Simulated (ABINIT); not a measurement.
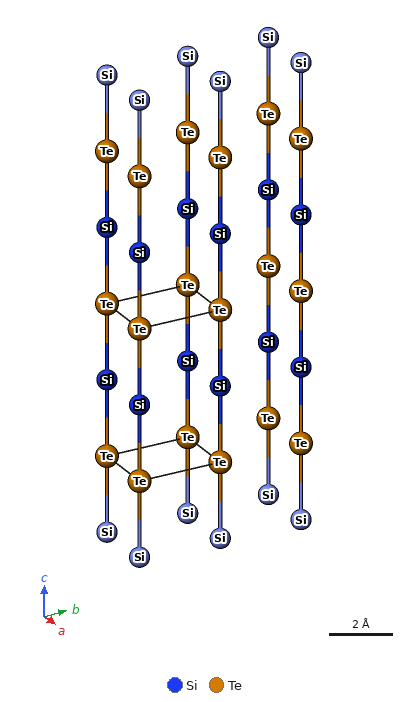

Fig. 1: The input geometry (ball-and-stick view of the cell of the calculation, repeated 1 × 2 × 2, seen slightly off an axis; neighbours outside the cell are drawn fainter). An atom can appear more than once, as a periodic image.

SiTe: geometry relaxation (part 1 of 2)

System: SiTe (P6/mmm, 2 atoms in the cell).
Method: Kohn-Sham DFT of a periodic cell, LDA, PseudoDojo NC SR LDA v0.4.1 standard (ABINIT 10.8.3).

The structure was built on a prototype by a generator; it need not be a known phase. The run did not end well.

Input
```
# Pseudopotentials
pp_dirpath "./"
pseudos "Si.upf, Te.upf"

# Structure
acell 3*1.0
rprim
     7.0190775481     0.0000000000     0.0000000000
    -3.5095387740     6.0786994673     0.0000000000
     0.0000000000     0.0000000000     9.4039812325
ntypat 2
znucl 14 52
natom 2
typat 1 2
chkprim 0
chksymtnons 0
tolsym 1.0e-6
xred
            0.0            0.0            1/2
            0.0            0.0            0.0

# Plane-wave basis
ecut 40.0
ecutsm 0.5

# k points
kptopt 1
ngkpt 6 6 4
nshiftk 1
shiftk 0.0 0.0 0.0

# Exchange and correlation
ixc 7

# Bands and occupations
nband 14
occopt 3
tsmear 0.00183747

# SCF cycle
nstep 80
tolvrs 1.0e-12

# Output
iomode 3
prteig 0
prtebands 0
prtwf 0
prtden 0

# Relaxation
ionmov 2
optcell 2
ntime 50
tolmxf 2.0e-5
dilatmx 1.08
```

Run on 1 thread of Arm Neoverse V2, 112 GiB of memory available, shared host.

Command:
```bash
abinit run.abi > log 2>&1
```

Log
```
.Version 10.8.3 of ABINIT
 Symmetries : space group P6/m m m (#191); Bravais hP (primitive hexag.)
================================================================================
 Values of the parameters that define the memory need of the present run
     intxc =       0    ionmov =       2      iscf =       7    lmnmax =       6
     lnmax =       6     mgfft =      60  mpssoang =       3    mqgrid =    3001
     natom =       2  nloc_mem =       1    nspden =       1   nspinor =       1
    nsppol =       1      nsym =      24    n1xccc =    2501    ntypat =       2
    occopt =       3   xclevel =       1
       mpw =        6153          nfft =      121500          nkpt =          21
================================================================================
================================================================================

--------------------------------------------------------------------------------
------------- Echo of variables that govern the present computation ------------
--------------------------------------------------------------------------------
 -outvars: echo values of preprocessed input variables --------
            acell      1.0000000000E+00  1.0000000000E+00  1.0000000000E+00 Bohr
              amu      2.80855000E+01  1.27600000E+02
          chkprim           0
      chksymtnons           0
          dilatmx      1.08000000E+00
             ecut      4.00000000E+01 Hartree
           ecutsm      5.00000000E-01 Hartree
           ionmov           2
              ixc           7
         kptrlatt        6    0    0      0    6    0      0    0    4
          kptrlen      3.76159249E+01
            natom           2
            nband          14
            ngfft          45      45      60
             nkpt          21
            nstep          80
             nsym          24
            ntime          50
           ntypat           2
           occopt           3
          optcell           2
           prtden           0
        prtebands           0
           prteig           0
            prtwf           0
            rprim      7.0190775481E+00  0.0000000000E+00  0.0000000000E+00
                      -3.5095387740E+00  6.0786994673E+00  0.0000000000E+00
                       0.0000000000E+00  0.0000000000E+00  9.4039812325E+00
          spgroup         191
           tolmxf      2.00000000E-05
           tolsym      1.00000000E-06
           tolvrs      1.00000000E-12
           tsmear      1.83747000E-03 Hartree
            typat      1  2
           xangst      0.0000000000E+00  0.0000000000E+00  2.4881862783E+00
                       0.0000000000E+00  0.0000000000E+00  0.0000000000E+00
            xcart      0.0000000000E+00  0.0000000000E+00  4.7019906162E+00
                       0.0000000000E+00  0.0000000000E+00  0.0000000000E+00
             xred      0.0000000000E+00  0.0000000000E+00  5.0000000000E-01
                       0.0000000000E+00  0.0000000000E+00  0.0000000000E+00
            znucl       14.00000   52.00000

================================================================================

 chkinp: Checking input parameters for consistency.

================================================================================
== DATASET  1 ==================================================================

--- !DatasetInfo
iteration_state: {dtset: 1, }
dimensions: {natom: 2, nkpt: 21, mband: 14, nsppol: 1, nspinor: 1, nspden: 1, mpw: 6153, }
cutoff_energies: {ecut:  40.0, pawecutdg:  -1.0, }
electrons: {nelect:   2.00000000E+01, charge:   0.00000000E+00, occopt:   3.00000000E+00, tsmear:   1.83747000E-03, }
meta: {optdriver: 0, ionmov: 2, optcell: 2, iscf: 7, paral_kgb: 0, }
...

 Exchange-correlation functional for the present dataset will be:
  LDA: Perdew-Wang 92 LSD fit to Ceperley-Alder data - ixc=7
  J.P.Perdew and Y.Wang, PRB 45, 13244 (1992)

 Real(R)+Recip(G) space primitive vectors, cartesian coordinates (Bohr,Bohr^-1):
 R(1)=  7.0190775  0.0000000  0.0000000  G(1)=  0.1424689  0.0822544  0.0000000
 R(2)= -3.5095388  6.0786995  0.0000000  G(2)=  0.0000000  0.1645089  0.0000000
 R(3)=  0.0000000  0.0000000  9.4039812  G(3)=  0.0000000  0.0000000  0.1063379
 Unit cell volume ucvol=  4.0123838E+02 bohr^3
 Angles (23,13,12)=  9.00000000E+01  9.00000000E+01  1.20000000E+02 degrees

 getcut: wavevector=  0.0000  0.0000  0.0000  ngfft=  45  45  60
         ecut(hartree)=     46.656   => boxcut(ratio)=   2.03870

--- Pseudopotential description ------------------------------------------------
- pspini: atom type   1  psp file is ./Si.upf
  14.00000   4.00000  180309                  znucl, zion, pspdat
12 -1012 2 -1 1510                            pspcod,pspxc,lmax,lloc,mmax
     nproj     2     2     2

- pspini: atom type   2  psp file is ./Te.upf
  52.00000  16.00000  180309                  znucl, zion, pspdat
12 -1012 2 -1 1278                            pspcod,pspxc,lmax,lloc,mmax
     nproj     2     2     2

   8.56504707E+02                                ecore*ucvol(ha*bohr**3)
--------------------------------------------------------------------------------

================================================================================

=== [ionmov= 2] Broyden-Fletcher-Goldfarb-Shanno method (forces)
================================================================================

--- Iteration: ( 1/50) Internal Cycle: (1/1)
--------------------------------------------------------------------------------

---SELF-CONSISTENT-FIELD CONVERGENCE--------------------------------------------

--- !BeginCycle
iteration_state: {dtset: 1, itime: 1, icycle: 1, }
solver: {iscf: 7, nstep: 80, nline: 4, wfoptalg: 0, }
tolerances: {tolvrs: 1.00E-12, }
...

     iter   Etot(hartree)      deltaE(h)  residm     vres2
 ETOT  1  -108.67702906683    -1.087E+02 8.885E-01 4.241E+00
 ETOT  2  -108.82209479921    -1.451E-01 2.348E-02 4.070E+00
 ETOT  3  -108.82238694406    -2.921E-04 2.325E-03 2.062E-01
 ETOT  4  -108.82239919245    -1.225E-05 4.378E-04 4.087E-02
 ETOT  5  -108.82240200957    -2.817E-06 8.551E-05 2.968E-04
 ETOT  6  -108.82240202527    -1.570E-08 6.452E-05 1.065E-04
 ETOT  7  -108.82240203221    -6.939E-09 2.032E-05 1.123E-07
 ETOT  8  -108.82240203221     2.061E-12 4.615E-05 2.624E-08
 ETOT  9  -108.82240203221    -1.307E-12 1.770E-05 5.928E-11
 ETOT 10  -108.82240203222    -6.892E-12 3.966E-05 4.065E-13

 At SCF step   10       vres2   =  4.07E-13 < tolvrs=  1.00E-12 =>converged.

 Cartesian components of stress tensor (hartree/bohr^3)
  sigma(1 1)=  1.71494538E-04  sigma(3 2)=  0.00000000E+00
  sigma(2 2)=  1.71494539E-04  sigma(3 1)=  0.00000000E+00
  sigma(3 3)= -2.97630971E-04  sigma(2 1)= -4.51701980E-14

--- !ResultsGS
iteration_state: {dtset: 1, itime: 1, icycle: 1, }
comment   : Summary of ground state results
lattice_vectors:
- [  7.0190775,   0.0000000,   0.0000000, ]
- [ -3.5095388,   6.0786995,   0.0000000, ]
- [  0.0000000,   0.0000000,   9.4039812, ]
lattice_lengths: [   7.01908,    7.01908,    9.40398, ]
lattice_angles: [ 90.000,  90.000, 120.000, ] # degrees, (23, 13, 12)
lattice_volume:   4.0123838E+02
convergence: {deltae: -6.892E-12, res2:  4.065E-13, residm:  3.966E-05, diffor: null, }
etotal    :  -1.08822402E+02
entropy   :   0.00000000E+00
fermie    :   1.27784145E-01
cartesian_stress_tensor: # hartree/bohr^3
- [  1.71494538E-04,  -4.51701980E-14,   0.00000000E+00, ]
- [ -4.51701980E-14,   1.71494539E-04,   0.00000000E+00, ]
- [  0.00000000E+00,   0.00000000E+00,  -2.97630971E-04, ]
pressure_GPa:  -4.4483E-01
xred      :
- [  0.0000E+00,   0.0000E+00,   5.0000E-01, Si]
- [  0.0000E+00,   0.0000E+00,   0.0000E+00, Te]
cartesian_forces: # hartree/bohr
- [ -0.00000000E+00,  -0.00000000E+00,  -0.00000000E+00, ]
- [ -0.00000000E+00,  -0.00000000E+00,  -0.00000000E+00, ]
force_length_stats: {min:   0.00000000E+00, max:   0.00000000E+00, mean:   0.00000000E+00, }
...

 Integrated electronic density in atomic spheres:
 ------------------------------------------------
 Atom  Sphere_radius  Integrated_density
    1        2.00000          1.62831083
    2        2.00000         11.97676817

---OUTPUT-----------------------------------------------------------------------

 Cartesian coordinates (xcart) [bohr]
  0.00000000000000E+00  0.00000000000000E+00  4.70199061625000E+00
  0.00000000000000E+00  0.00000000000000E+00  0.00000000000000E+00
 Reduced coordinates (xred)
  0.00000000000000E+00  0.00000000000000E+00  5.00000000000000E-01
  0.00000000000000E+00  0.00000000000000E+00  0.00000000000000E+00
 Cartesian forces (fcart) [Ha/bohr]; max,rms= 0.00000E+00 0.00000E+00 (free atoms)
 -0.00000000000000E+00 -0.00000000000000E+00 -0.00000000000000E+00
 -0.00000000000000E+00 -0.00000000000000E+00 -0.00000000000000E+00
 Gradient of E wrt nuclear positions in reduced coordinates (gred)
  0.00000000000000E+00 -0.00000000000000E+00  0.00000000000000E+00
  0.00000000000000E+00 -0.00000000000000E+00  0.00000000000000E+00
 Scale of Primitive Cell (acell) [bohr]
  1.00000000000000E+00  1.00000000000000E+00  1.00000000000000E+00
 Real space primitive translations (rprimd) [bohr]
  7.01907754810000E+00  0.00000000000000E+00  0.00000000000000E+00
 -3.50953877400000E+00  6.07869946730000E+00  0.00000000000000E+00
  0.00000000000000E+00  0.00000000000000E+00  9.40398123250000E+00
 Unitary Cell Volume (ucvol) [Bohr^3]=  4.01238378455645E+02
 Angles (23,13,12)= [degrees]
  9.00000000000000E+01  9.00000000000000E+01  1.20000000001637E+02
 Lengths [Bohr]
  7.01907754810000E+00  7.01907754765273E+00  9.40398123250000E+00
 Stress tensor in cartesian coordinates (strten) [Ha/bohr^3]
  1.71494538054521E-04 -4.51701980440537E-14  0.00000000000000E+00
 -4.51701980440537E-14  1.71494538935525E-04  0.00000000000000E+00
  0.00000000000000E+00  0.00000000000000E+00 -2.97630970992232E-04
 Total energy (etotal) [Ha]= -1.08822402032215E+02

--- Iteration: ( 2/50) Internal Cycle: (1/1)
--------------------------------------------------------------------------------

---SELF-CONSISTENT-FIELD CONVERGENCE--------------------------------------------

--- !BeginCycle
iteration_state: {dtset: 1, itime: 2, icycle: 1, }
solver: {iscf: 7, nstep: 80, nline: 4, wfoptalg: 0, }
tolerances: {tolvrs: 1.00E-12, }
...

     iter   Etot(hartree)      deltaE(h)  residm     vres2
 ETOT  1  -108.82172525812    -1.088E+02 2.287E+00 3.857E+01
 ETOT  2  -108.82331205248    -1.587E-03 6.021E-04 1.306E+01
 ETOT  3  -108.82406109981    -7.490E-04 3.380E-04 1.075E-01
 ETOT  4  -108.82406670264    -5.603E-06 2.195E-05 1.421E-03
 ETOT  5  -108.82406676692    -6.428E-08 4.531E-05 3.649E-05
 ETOT  6  -108.82406676852    -1.593E-09 1.184E-05 6.068E-07
 ETOT  7  -108.82406676855    -3.527E-11 2.208E-05 6.751E-09
 ETOT  8  -108.82406676855    -2.103E-12 7.177E-06 1.881E-09
 ETOT  9  -108.82406676855     2.345E-12 1.096E-05 1.246E-12
 ETOT 10  -108.82406676856    -5.656E-12 4.287E-06 2.510E-14

 At SCF step   10       vres2   =  2.51E-14 < tolvrs=  1.00E-12 =>converged.

 Cartesian components of stress tensor (hartree/bohr^3)
  sigma(1 1)=  1.89116119E-04  sigma(3 2)=  0.00000000E+00
  sigma(2 2)=  1.89116120E-04  sigma(3 1)=  0.00000000E+00
  sigma(3 3)= -2.20645888E-04  sigma(2 1)= -4.54390051E-14

--- !ResultsGS
iteration_state: {dtset: 1, itime: 2, icycle: 1, }
comment   : Summary of ground state results
lattice_vectors:
- [  6.9829655,   0.0000000,   0.0000000, ]
- [ -3.4914828,   6.0474256,   0.0000000, ]
- [  0.0000000,   0.0000000,   9.4879487, ]
lattice_lengths: [   6.98297,    6.98297,    9.48795, ]
lattice_angles: [ 90.000,  90.000, 120.000, ] # degrees, (23, 13, 12)
lattice_volume:   4.0066625E+02
convergence: {deltae: -5.656E-12, res2:  2.510E-14, residm:  4.287E-06, diffor: null, }
etotal    :  -1.08824067E+02
entropy   :   0.00000000E+00
fermie    :   1.29037390E-01
cartesian_stress_tensor: # hartree/bohr^3
- [  1.89116119E-04,  -4.54390051E-14,   0.00000000E+00, ]
- [ -4.54390051E-14,   1.89116120E-04,   0.00000000E+00, ]
- [  0.00000000E+00,   0.00000000E+00,  -2.20645888E-04, ]
pressure_GPa:  -1.5455E+00
xred      :
- [  0.0000E+00,   0.0000E+00,   5.0000E-01, Si]
- [  0.0000E+00,   0.0000E+00,   0.0000E+00, Te]
cartesian_forces: # hartree/bohr
- [ -0.00000000E+00,  -0.00000000E+00,  -0.00000000E+00, ]
- [ -0.00000000E+00,  -0.00000000E+00,  -0.00000000E+00, ]
force_length_stats: {min:   0.00000000E+00, max:   0.00000000E+00, mean:   0.00000000E+00, }
...

 Integrated electronic density in atomic spheres:
 ------------------------------------------------
 Atom  Sphere_radius  Integrated_density
    1        2.00000          1.61266521
    2        2.00000         11.96015478

---OUTPUT-----------------------------------------------------------------------

 Cartesian coordinates (xcart) [bohr]
  0.00000000000000E+00  0.00000000000000E+00  4.74397435723132E+00
  0.00000000000000E+00  0.00000000000000E+00  0.00000000000000E+00
 Reduced coordinates (xred)
  0.00000000000000E+00  0.00000000000000E+00  5.00000000000000E-01
  0.00000000000000E+00  0.00000000000000E+00  0.00000000000000E+00
 Cartesian forces (fcart) [Ha/bohr]; max,rms= 0.00000E+00 0.00000E+00 (free atoms)
 -0.00000000000000E+00 -0.00000000000000E+00 -0.00000000000000E+00
 -0.00000000000000E+00 -0.00000000000000E+00 -0.00000000000000E+00
 Gradient of E wrt nuclear positions in reduced coordinates (gred)
  0.00000000000000E+00 -0.00000000000000E+00  0.00000000000000E+00
  0.00000000000000E+00 -0.00000000000000E+00  0.00000000000000E+00
 Scale of Primitive Cell (acell) [bohr]
  6.98296554415683E+00  6.98296554371187E+00  9.48794871446264E+00
 Real space primitive translations (rprimd) [bohr]
  6.98296554415683E+00  0.00000000000000E+00  0.00000000000000E+00
 -3.49148277202867E+00  6.04742555450616E+00  0.00000000000000E+00
  0.00000000000000E+00  0.00000000000000E+00  9.48794871446264E+00
 Unitary Cell Volume (ucvol) [Bohr^3]=  4.00666247334255E+02
 Angles (23,13,12)= [degrees]
  9.00000000000000E+01  9.00000000000000E+01  1.20000000001637E+02
 Lengths [Bohr]
  6.98296554415683E+00  6.98296554371187E+00  9.48794871446264E+00
 Stress tensor in cartesian coordinates (strten) [Ha/bohr^3]
  1.89116118793687E-04 -4.54390050527386E-14  0.00000000000000E+00
 -4.54390050527386E-14  1.89116119679959E-04  0.00000000000000E+00
  0.00000000000000E+00  0.00000000000000E+00 -2.20645887771017E-04
 Total energy (etotal) [Ha]= -1.08824066768557E+02

 Difference of energy with previous step (new-old):
           Absolute (Ha)=-1.66474E-03
           Relative     =-1.52976E-05

--- Iteration: ( 3/50) Internal Cycle: (1/1)
--------------------------------------------------------------------------------

---SELF-CONSISTENT-FIELD CONVERGENCE--------------------------------------------

--- !BeginCycle
iteration_state: {dtset: 1, itime: 3, icycle: 1, }
solver: {iscf: 7, nstep: 80, nline: 4, wfoptalg: 0, }
tolerances: {tolvrs: 1.00E-12, }
...
```

Time and hardware: the LDA cell relaxation behind this (2 atoms in its input) lasted 4.4 min of wall time on one thread of Arm Neoverse V2. The machine was shared, so the time is rough.
